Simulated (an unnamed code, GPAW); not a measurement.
# Work function of arsenene bilayer, AB at several levels

Wanted: work functions and dipole of arsenene bilayer, AB, with the cost of each level.

Calculated with GPAW 26.7.0 and the unnamed code; unnamed-code plane waves; layer without images along its normal, relaxation of atoms and in-plane cell, with D3(BJ) dispersion, in the first sound run; inputs show where later runs differ.

## (1) Set-up

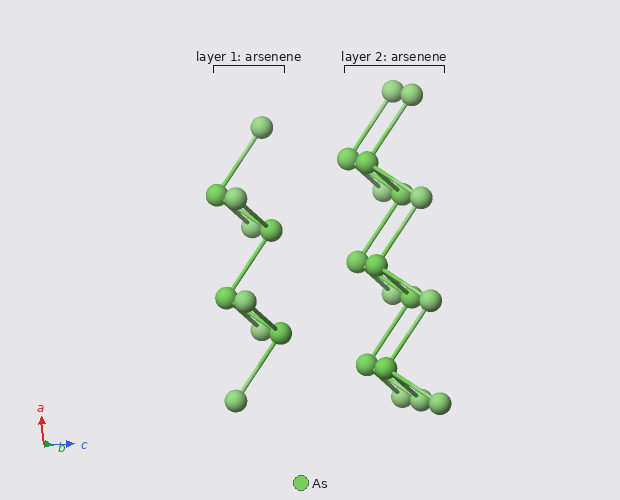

The starting structure, seen from the side, with the c axis across the page (arsenic green). 2×1×1 cells are drawn. Some periodic images of atoms are drawn too.

The cell holds 4 atoms: 4 As. Its edges and angles: a = 3.610 Å, b = 3.610 Å, c = 19.800 Å, α = 90.0°, β = 90.0°, γ = 120.0°. Regions: layer 1: arsenene, 2 atoms (2 As); layer 2: arsenene, 2 atoms (2 As). Vacuum lies along c.

## (2) Relaxation

Forces are removed first; all later runs use this geometry.

File input.yaml:

```yaml
crystal:
  lattice:
    - [3.61, 0.0, 0.0]
    - [-1.805, 3.1263517077, 0.0]
    - [0.0, 0.0, 19.8000000002]
  atoms:
    - { symbol: As, position: [0.6666666667, 0.3333333333, 0.3535353535] }
    - { symbol: As, position: [0.3333333333, 0.6666666667, 0.4242424242] }
    - { symbol: As, position: [0.0, 0.0, 0.5757575758] }
    - { symbol: As, position: [0.6666666667, 0.3333333333, 0.6464646465] }
  periodic: [true, true, false]
kpoints:
  mp_grid: { grid: [9, 9, 1] }
hamiltonian:
  xc: pbe
  dispersion: d3bj
scf:
  occupations: { method: fermi_dirac, width: 0.05 }
relax:
  f_tol: 0.01
  max_steps: 90
  cell: {}
```

On the command line:

```bash
dft run input.yaml --threads 4 --pin off --max-ram 8192MiB --backend cpu --events-out ev --progress --plain --runs-dir out
```

Numbers of over 12 decimals in the logs are rounded to 6 here.

The program printed:

```text
Warning: crystal.periodic: the lattice vector that does not repeat stood 0.000° off the slab's normal, 19.800 Å along it as the deck builds it. The run solves the slab on a vector along the normal, 35.400 Å long, with every atom where it was (on the deck's vector they left 14.00 Å outside them, and the widest stretch free of ions among them is 3.00 Å). A fractional position that the run reports is one of the run's ce [...]
crystal.periodic: the lattice vector that does not repeat stood 0.000° off the slab's normal, 19.800 Å along it as the deck builds it. The run solves the slab on a vector along the normal, 35.400 Å long, with every atom where it was (on the deck's vector they left 14.00 Å outside them, and the widest stretch free of ions among them is 3.00 Å). A fractional position that the run reports is one of the run's cell, which [...]
Engine: dft, x86_64-unknown-linux-gnu
Pseudopotentials: kind: paw
Pseudopotential: As, paw, valence charge 15, recommended cutoff 420 eV (normal), As.paw
Functional definition: PBE
  parameter kappa = 0.804
  parameter beta = 0.066725
  exchange = pbe_x(kappa = kappa, mu = beta*pi^2/3)
  correlation = pbe_c(beta = beta)
Crystal: 4 atoms, lattice volume = 399.529 Å³
Basis set: ecut = 420 eV, 7727 PW (Γ), exchange–correlation on 50×50×480 points (8 copies of the dense FFT grid, shifted against one another)
Bands: 36, of which v1, the nominal top of the filled ones, is band 30 counted from 1 (29 counted from 0)
Symmetry: 12 space group operations
Space group: P-3m1 (ITA 164), of the structure as read, at distance tolerance 7.4e-5 Å
k-points: 12 of 81
Non-local potential: As, projectors of the file, l = 0: 2, l = 1: 2, l = 2: 3, l = 3: 1
PAW form: soft (Blöchl's): semilocal exchange-correlation on the pseudo side does not see the compensation charge
PAW one-centre angular grid: As, 590 points (default); XC on 64 Gauss nodes
Initial density: superposition of atomic densities (neutral atoms: chi_scale 0, normalization atom), corrected by the library's trained network
Initial wavefunctions: pseudopotential atomic-orbital guess
Functional: x = pbe(κ = 0.804, μ = 0.219515), c = pbe(β = 0.066725)
SCF iter   1: F=—  HF=-19425.601480 eV  |F-HF|=—  |Δ(HF+E_count)|=         —  Δρ=8.68e-4  dr2=8.57e-3  ethr=1.77e-3  ⟨swp⟩=10.9  Hψ=2212  notcnv=0
preconditioner: auto → Resta (q_TF=auto, 1.989 Å⁻¹)  ε∞=1.9  [insulator: Δε(μ)=0.740 eV  Ē_g=8.754 eV  σ=0.050 eV  W_gap=1.00  n_scr=22 (ndim 8)  ℏωp=8.3 eV  f_vac=0.731  D(μ)=0.00/eV (n_scr^D=0)  ε∞_Penn≈1.9  vacuum switching on, ρ_ref=5.6e-3 e/Å³]
SCF iter   2: F=—  HF=-19425.600157 eV  |F-HF|=—  |Δ(HF+E_count)|=   1.32e-3  Δρ=7.68e-4  dr2=9.19e-3  ethr=1.43e-5  ⟨swp⟩=4.0  Hψ=1186  notcnv=0  defer=12
SCF iter   3: F=—  HF=-19425.599487 eV  |F-HF|=—  |Δ(HF+E_count)|=   6.70e-4  Δρ=3.66e-4  dr2=2.15e-3  ethr=1.43e-5  ⟨swp⟩=2.0  Hψ=533  notcnv=0  defer=12
SCF iter   4: F=—  HF=-19425.599561 eV  |F-HF|=—  |Δ(HF+E_count)|=   7.40e-5  Δρ=1.33e-4  dr2=1.71e-4  ethr=3.59e-6  ⟨swp⟩=2.5  Hψ=609  notcnv=0  defer=12
SCF iter   5: F=—  HF=-19425.599587 eV  |F-HF|=—  |Δ(HF+E_count)|=   2.63e-5  Δρ=5.43e-5  dr2=1.67e-5  ethr=2.86e-7  ⟨swp⟩=2.8  Hψ=692  notcnv=0  defer=12
SCF iter   6: F=—  HF=-19425.599615 eV  |F-HF|=—  |Δ(HF+E_count)|=   2.80e-5  Δρ=1.44e-5  dr2=1.85e-6  ethr=2.79e-8  ⟨swp⟩=2.8  Hψ=876  notcnv=0  defer=12
SCF iter   7: F=—  HF=-19425.599615 eV  |F-HF|=—  |Δ(HF+E_count)|=   6.01e-7  Δρ=6.50e-6  dr2=2.39e-7  ethr=3.08e-9  ⟨swp⟩=2.9  Hψ=849  notcnv=0  defer=12
SCF iter   8: F=-19425.599614 eV  HF=-19425.599614 eV  |F-HF|=2.97e-9  |Δ(HF+E_count)|=   2.11e-7  Δρ=1.60e-6  dr2=9.72e-9  ethr=1.67e-10  ⟨swp⟩=6.0  Hψ=1859  notcnv=0
SCF 1 converged in 8 iterations: F = -19425.599614 eV  dr2 = 9.72e-9
  greatest PAW one-centre occupation: 0.999 electrons in one spin orbital (limit 2), on the As atom at site 2 (counted from 0), in its partial waves of l = 2
relax step   1: F+E_penalty+E_count = -19425.59961438 eV  Δ(F+E_penalty+E_count) = +0.000e0 eV  max|allowed force component| = 2.510e-1 eV/Å  Δτ_max = 0.0000 Å  P = -0.766 N/m  Ω = 399.529 Å³  fix = [c, alpha, beta]  reactions: c +0.000 N/m  (8 SCF iters, dr2 threshold 1.00e-7 eV, accepted)
Crystal: 4 atoms, lattice volume = 399.103 Å³
Basis set: ecut = 420 eV, 7691 PW (Γ), exchange–correlation on 50×50×480 points (8 copies of the dense FFT grid, shifted against one another)
Initial density: handed on by an earlier stage of this run
Initial wavefunctions: those handed on with the density
iter 1 solved again at ethr=1.23e-4 eV; its pass at ethr=3.10e-3 eV (dr2=7.39e-2 eV) is discarded
SCF iter   1: F=—  HF=-19425.614625 eV  |F-HF|=—  |Δ(HF+E_count)|=         —  Δρ=6.54e-3  dr2=7.47e-2  ethr=1.23e-4  ⟨swp⟩=2.0  Hψ=2387  notcnv=0
preconditioner: auto → LDOS  [insulator: Δε(μ)=0.405 eV  Ē_g=8.932 eV  σ=0.050 eV  W_gap=0.97  n_scr=22 (ndim 8)  ℏωp=8.3 eV  f_vac=0.743  D(μ)=0.10/eV (n_scr^D=2)  ε∞_Penn≈1.9  β→1.0]
SCF iter   2: F=—  HF=-19425.640731 eV  |F-HF|=—  |Δ(HF+E_count)|=   2.61e-2  Δρ=1.84e-3  dr2=1.27e-1  ethr=1.23e-4  ⟨swp⟩=3.2  Hψ=720  notcnv=0
SCF iter   3: F=—  HF=-19425.638241 eV  |F-HF|=—  |Δ(HF+E_count)|=   2.49e-3  Δρ=1.89e-3  dr2=1.17e-1  ethr=1.23e-4  ⟨swp⟩=4.1  Hψ=798  notcnv=0
SCF iter   4: F=—  HF=-19425.626007 eV  |F-HF|=—  |Δ(HF+E_count)|=   1.22e-2  Δρ=6.73e-4  dr2=1.49e-2  ethr=1.23e-4  ⟨swp⟩=2.1  Hψ=566  notcnv=0
SCF iter   5: F=—  HF=-19425.623842 eV  |F-HF|=—  |Δ(HF+E_count)|=   2.16e-3  Δρ=1.88e-4  dr2=1.11e-3  ethr=2.48e-5  ⟨swp⟩=2.1  Hψ=553  notcnv=0
SCF iter   6: F=—  HF=-19425.623692 eV  |F-HF|=—  |Δ(HF+E_count)|=   1.50e-4  Δρ=2.50e-5  dr2=2.01e-5  ethr=1.84e-6  ⟨swp⟩=2.4  Hψ=559  notcnv=0
SCF iter   7: F=—  HF=-19425.623710 eV  |F-HF|=—  |Δ(HF+E_count)|=   1.80e-5  Δρ=4.69e-6  dr2=2.10e-7  ethr=6.67e-10  ⟨swp⟩=5.5  Hψ=2476  notcnv=0
SCF iter   8: F=-19425.623710 eV  HF=-19425.623710 eV  |F-HF|=3.11e-9  |Δ(HF+E_count)|=   3.45e-8  Δρ=1.18e-6  dr2=7.71e-9  ethr=3.50e-10  ⟨swp⟩=2.8  Hψ=1689  notcnv=0
SCF 2 converged in 8 iterations: F = -19425.623710 eV  dr2 = 7.71e-9
relax step   2: F+E_penalty+E_count = -19425.62371034 eV  Δ(F+E_penalty+E_count) = -2.410e-2 eV  max|allowed force component| = 1.374e-1 eV/Å  Δτ_max = 0.1945 Å  P = +0.734 N/m  Ω = 399.103 Å³  energy of the carried Pulay correction = +1.294e-5 eV  fix = [c, alpha, beta]  reactions: c +0.000 N/m  (8 SCF iters, dr2 threshold 4.00e-7 eV, accepted)
Crystal: 4 atoms, lattice volume = 401.907 Å³
Basis set: ecut = 420 eV, 7739 PW (Γ), exchange–correlation on 50×50×480 points (8 copies of the dense FFT grid, shifted against one another)
iter 1 solved again at ethr=1.51e-4 eV; its pass at ethr=3.10e-3 eV (dr2=9.07e-2 eV) is discarded
SCF iter   1: F=—  HF=-19425.629916 eV  |F-HF|=—  |Δ(HF+E_count)|=         —  Δρ=7.08e-3  dr2=9.18e-2  ethr=1.51e-4  ⟨swp⟩=2.0  Hψ=2442  notcnv=0
preconditioner: auto → LDOS  [insulator: Δε(μ)=0.210 eV  Ē_g=9.084 eV  σ=0.050 eV  W_gap=0.78  n_scr=22 (ndim 8)  ℏωp=8.3 eV  f_vac=0.755  D(μ)=0.62/eV (n_scr^D=4)  ε∞_Penn≈1.8  β→1.0]
SCF iter   2: F=—  HF=-19425.648874 eV  |F-HF|=—  |Δ(HF+E_count)|=   1.90e-2  Δρ=1.40e-3  dr2=5.91e-2  ethr=1.51e-4  ⟨swp⟩=3.8  Hψ=804  notcnv=0
SCF iter   3: F=—  HF=-19425.645160 eV  |F-HF|=—  |Δ(HF+E_count)|=   3.71e-3  Δρ=1.14e-3  dr2=4.13e-2  ethr=9.85e-5  ⟨swp⟩=3.6  Hψ=726  notcnv=0
SCF iter   4: F=—  HF=-19425.640699 eV  |F-HF|=—  |Δ(HF+E_count)|=   4.46e-3  Δρ=4.03e-4  dr2=5.18e-3  ethr=6.89e-5  ⟨swp⟩=2.2  Hψ=565  notcnv=0
SCF iter   5: F=—  HF=-19425.639800 eV  |F-HF|=—  |Δ(HF+E_count)|=   8.99e-4  Δρ=1.25e-4  dr2=4.88e-4  ethr=8.64e-6  ⟨swp⟩=2.3  Hψ=567  notcnv=0
SCF iter   6: F=—  HF=-19425.639729 eV  |F-HF|=—  |Δ(HF+E_count)|=   7.02e-5  Δρ=2.11e-5  dr2=1.45e-5  ethr=8.13e-7  ⟨swp⟩=2.4  Hψ=580  notcnv=0
SCF iter   7: F=—  HF=-19425.639755 eV  |F-HF|=—  |Δ(HF+E_count)|=   2.51e-5  Δρ=3.52e-6  dr2=8.72e-8  ethr=6.67e-10  ⟨swp⟩=5.6  Hψ=2463  notcnv=0
SCF iter   8: F=-19425.639755 eV  HF=-19425.639755 eV  |F-HF|=1.19e-8  |Δ(HF+E_count)|=   9.11e-8  Δρ=7.07e-7  dr2=1.60e-8  ethr=1.45e-10  ⟨swp⟩=2.8  Hψ=1448  notcnv=0
SCF 3 converged in 8 iterations: F = -19425.639755 eV  dr2 = 1.60e-8
relax step   3: F+E_penalty+E_count = -19425.63975465 eV  Δ(F+E_penalty+E_count) = -1.604e-2 eV  max|allowed force component| = 4.748e-2 eV/Å  Δτ_max = 0.1986 Å  P = +1.531 N/m  Ω = 401.907 Å³  energy of the carried Pulay correction = -7.189e-5 eV  fix = [c, alpha, beta]  reactions: c +0.000 N/m  (8 SCF iters, dr2 threshold 4.00e-7 eV, accepted)
[...]
relax step   4: F+E_penalty+E_count = -19425.64921840 eV  Δ(F+E_penalty+E_count) = -9.464e-3 eV  max|allowed force component| = 4.598e-2 eV/Å  Δτ_max = 0.0588 Å  P = +0.864 N/m  Ω = 408.345 Å³  energy of the carried Pulay correction = -2.644e-4 eV  fix = [c, alpha, beta]  reactions: c +0.000 N/m  (7 SCF iters, dr2 threshold 4.00e-7 eV, accepted)
[...]
relax step   5: F+E_penalty+E_count = -19425.63545718 eV  Δ(F+E_penalty+E_count) = +1.376e-2 eV  max|allowed force component| = 1.210e-1 eV/Å  Δτ_max = 0.1169 Å  P = -1.205 N/m  Ω = 417.509 Å³  energy of the carried Pulay correction = -5.332e-4 eV  fix = [c, alpha, beta]  (7 SCF iters, dr2 threshold 4.00e-7 eV, rejected (line search))
[...]
relax step   6: F+E_penalty+E_count = -19425.65375111 eV  Δ(F+E_penalty+E_count) = -4.533e-3 eV  max|allowed force component| = 2.741e-3 eV/Å  Δτ_max = 0.0240 Å  P = -0.025 N/m  Ω = 413.011 Å³  energy of the carried Pulay correction = -4.020e-4 eV  fix = [c, alpha, beta]  reactions: c -0.000 N/m  (10 SCF iters, accepted)
Initial wavefunctions: pseudopotential atomic-orbital guess (no wavefunctions were taken with the density)
iter 1 solved again at ethr=1.98e-7 eV; its pass at ethr=3.10e-3 eV (dr2=1.19e-4 eV) is discarded
SCF iter   1: F=—  HF=-19425.654073 eV  |F-HF|=—  |Δ(HF+E_count)|=         —  Δρ=1.78e-5  dr2=1.29e-7  ethr=1.98e-7  ⟨swp⟩=5.8  Hψ=3932  notcnv=0
preconditioner: auto → LDOS  [insulator: Δε(μ)=0.253 eV  Ē_g=9.006 eV  σ=0.050 eV  W_gap=0.85  n_scr=28 (ndim 8)  ℏωp=8.2 eV  f_vac=0.755  D(μ)=0.46/eV (n_scr^D=4)  ε∞_Penn≈1.8  β→1.0]
SCF iter   2: F=—  HF=-19425.654200 eV  |F-HF|=—  |Δ(HF+E_count)|=   1.27e-4  Δρ=3.76e-6  dr2=4.22e-8  ethr=2.15e-10  ⟨swp⟩=4.8  Hψ=1260  notcnv=0
SCF iter   3: F=—  HF=-19425.654197 eV  |F-HF|=—  |Δ(HF+E_count)|=   2.17e-6  Δρ=1.38e-6  dr2=3.33e-9  ethr=7.03e-11  ⟨swp⟩=2.9  Hψ=914  notcnv=0
SCF iter   4: F=—  HF=-19425.654199 eV  |F-HF|=—  |Δ(HF+E_count)|=   1.81e-6  Δρ=2.80e-7  dr2=9.27e-10  ethr=5.56e-12  ⟨swp⟩=3.3  Hψ=939  notcnv=0
SCF iter   5: F=—  HF=-19425.654199 eV  |F-HF|=—  |Δ(HF+E_count)|=   1.24e-7  Δρ=1.61e-7  dr2=8.04e-10  ethr=1.55e-12  ⟨swp⟩=2.9  Hψ=844  notcnv=0
SCF iter   6: F=—  HF=-19425.654199 eV  |F-HF|=—  |Δ(HF+E_count)|=   7.68e-9  Δρ=4.99e-8  dr2=6.81e-11  ethr=1.34e-12  ⟨swp⟩=2.5  Hψ=523  notcnv=0
SCF iter   7: F=-19425.654199 eV  HF=-19425.654199 eV  |F-HF|=2.29e-10  |Δ(HF+E_count)|=   1.55e-9  Δρ=1.18e-8  dr2=4.45e-12  ethr=1.00e-12  ⟨swp⟩=8.2  Hψ=2185  notcnv=0
SCF 7 converged in 7 iterations: F = -19425.654199 eV  dr2 = 4.45e-12
relax step   7: F+E_penalty+E_count = -19425.65419938 eV  Δ(F+E_penalty+E_count) = -4.483e-4 eV  max|allowed force component| = 2.794e-3 eV/Å  Δτ_max = 0.0000 Å  P = -0.021 N/m  Ω = 413.011 Å³  fix = [c, alpha, beta]  reactions: c -0.000 N/m  stress off target by 2.06e-2 N/m on what of the cell is left free  SCF on the basis re-selected at this cell (its energy is not comparable with the rows above)  (7 SCF iters)
basis re-selected at this cell: Δ(F+E_penalty+E_count) = -4.483e-4 eV, ΔP = +0.005 N/m vs the last step (what re-selecting the basis moved, of the pressure what is left beyond the Pulay correction that the steps carried, after the strain that the cell walked since its last selection, with what the two solves' SCF thresholds leave and, on support functions, any second-order correction that the steps lacked; it is no m [...]
SCF converged after 7 iterations
Free energy (F): -19425.654199 eV
Harris-Foulkes:  -19425.654199 eV  (|F-HF|=2.29e-10)
Internal energy: -19425.649583 eV  (E = F + TS)
E sigma→0 (E₀):  -19425.651891 eV
Entropy (-TS):   -0.004616 eV (-1.154 meV/atom)
Fermi energy:    -4.173121 eV
--- Per-component energies (eV) ---
  E_band       = -1833.204896
  E_kinetic    = 409.589968
  E_local      = -190807.774886  (includes V_loc(G=0)·N_el)
  E_nonlocal   = -2682.835524
  E_hartree    = 95315.932205
  E_xc         = -316.393014
  E_vxc        = -316.021144  (∫ρ·V_xc dr)
  E_paw        = -7338.352404  (= ΣΔE_a)
  E_vpaw       = 931.972655  (= ΣTr[D̂ρ^β])
  E_aug_tail   = 0.000027  (compensation charges beyond the density's cutoff)
  E_ewald      = 85995.398572
  E_disp       = -1.214528  (pairwise vdW)
  E_smearing   = -0.004616  (= −TS)
  E_closure    = -0.000000  (closes the sum)
  Σ components = -19425.654199   (vs F -19425.654199, Δ=0.00e0)
--- Forces (eV/Å), atoms counted from 1 ---
  atom   1  As     0.00000000    -0.00000000     0.00279434
  atom   2  As     0.00000000     0.00000000     0.00213219
  atom   3  As     0.00000000    -0.00000000    -0.00213219
  atom   4  As    -0.00000000     0.00000000    -0.00279434
  max |Σ_I F_I| component: 8.67e-19 eV/Å
--- 2D stress c σ (N/m, compression-positive) ---
       -0.020601      -0.000000       0.000000
       -0.000000      -0.020601       0.000000
        0.000000       0.000000      -0.000000
  P = ½ c Tr σ = -0.0206 N/m
--- Relaxed structure (6 steps of the walk, 5 accepted, 1 SCFs on fresh bases) ---
  F+E_penalty+E_count = -19425.65419938 eV   max|allowed force component| = 2.794e-3 eV/Å   (the final SCF, on the basis selected at the relaxed cell)
  cell:  # Å, volume = 413.0112 Å³
    - [3.670405, 0.0, 0]
    - [-1.835202, 3.178664, 0]
    - [0, 0, 35.400000]
  atoms:
    - { symbol: As, position: [0.666667, 0.333333, 0.209972] }
    - { symbol: As, position: [0.333333, 0.666667, 0.247973] }
    - { symbol: As, position: [-1.1564823173717237e-17, -3.700743415363335e-17, 0.311349] }
    - { symbol: As, position: [0.666667, 0.333333, 0.349350] }
```

Elapsed: 15 s, on 4 threads of Intel Xeon Platinum 8488C (Sapphire Rapids), shared host; peak memory 0.85 GiB; 53 s of CPU time.

Step by step:

| step | energy less that of the first step (eV) | largest force component (eV/Å) | volume (Å³) |
| --- | --- | --- | --- |
| 1 | 0.0000 | 0.2510 | 399.53 |
| 2 | -0.0241 | 0.1374 | 399.10 |
| 3 | -0.0401 | 0.0475 | 401.91 |
| 4 | -0.0496 | 0.0460 | 408.35 |
| 5 | -0.0358 | 0.1210 | 417.51 |
| 6 | -0.0541 | 0.0027 | 413.01 |
| 7* | -0.0546 | 0.0028 | 413.01 |

Relaxation steps marked * repeat the geometry before them on a plane-wave basis chosen anew for their cell, so energy and pressure can jump there. Relaxation step 5 was tried and not accepted.

Forces are held to the 12 operations that the run works with; a distortion that breaks them can't arise in this run.

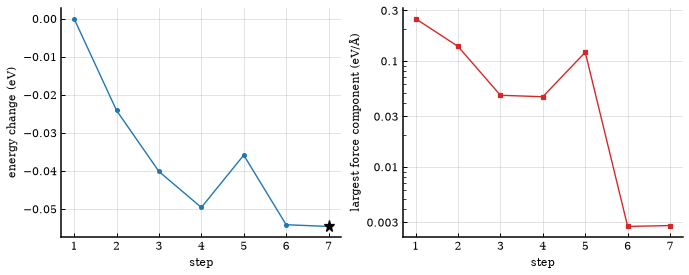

Energy and largest force along the relaxation. Stars mark steps on a basis chosen anew.

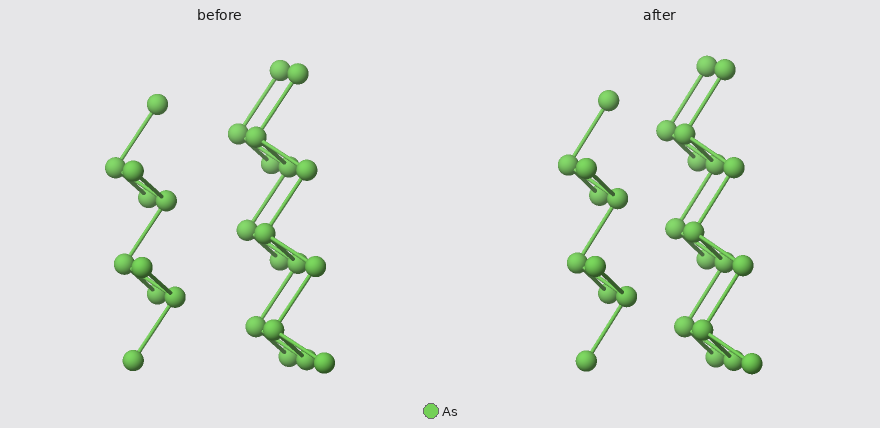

The structure before and after the relaxation, drawn at the same scale.

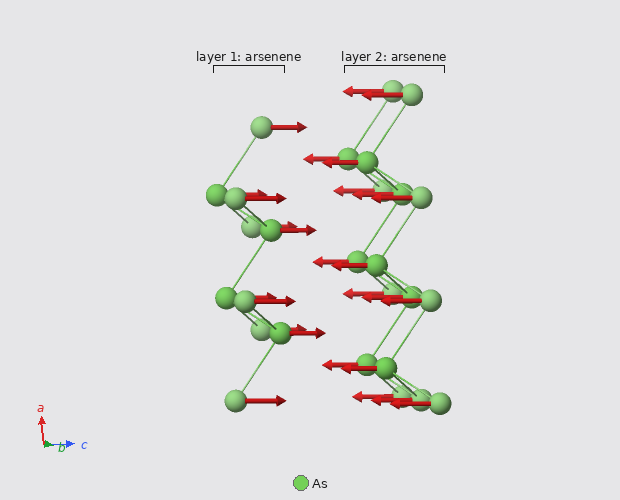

Displacements in the relaxation, exaggerated, measured against the changing cell; the longest in the cell stands for 0.43 Å. 2×1×1 cells are drawn. Some periodic images of atoms are drawn too.

| cell as run | before | after | change |
| --- | --- | --- | --- |
| a (Å) | 3.610 | 3.670 | +1.7 % |
| b (Å) | 3.610 | 3.670 | +1.7 % |

The atoms that moved most (Å, along periodic axes as changes of fractional coordinates times the final cell, across vacuum about the mean position):

| atom | dx | dy | dz | length |
| --- | --- | --- | --- | --- |
| As4 | 0.000 | 0.000 | -0.433 | 0.433 |
| As1 | 0.000 | 0.000 | 0.433 | 0.433 |
| As2 | 0.000 | 0.000 | 0.378 | 0.378 |
| As3 | 0.000 | 0.000 | -0.378 | 0.378 |

Final coordinates:

```xyz
4
Lattice="3.6704 0.0000 0.0000 -1.8352 3.1787 0.0000 0.0000 0.0000 35.4000" Properties=species:S:1:pos:R:3
As    1.8352    1.0596    7.4330
As    0.0000    2.1191    8.7782
As    0.0000    0.0000   11.0218
As    1.8352    1.0596   12.3670
```

Numbers from this step:

| Quantity | Value |
| --- | --- |
| free energy | -19425.6542 eV |
| smearing term TS | 0.004616 eV |
| gap by band count | 0.2527 eV |
| symmetry operations | 12 |

The relaxation lowered the energy of the cell by 0.0546 eV.

(Continued in part 2 of 3.)

[Logs are printed without paths, hosts, clocks, repeated set-up lines and the standing remarks that a program may print on its own settings, such as how far it seeks lower states.]

[Hosts, paths, dates, database ids (printed as entryN), source tags and the programs' standing remarks are cut or masked in the printed files.]
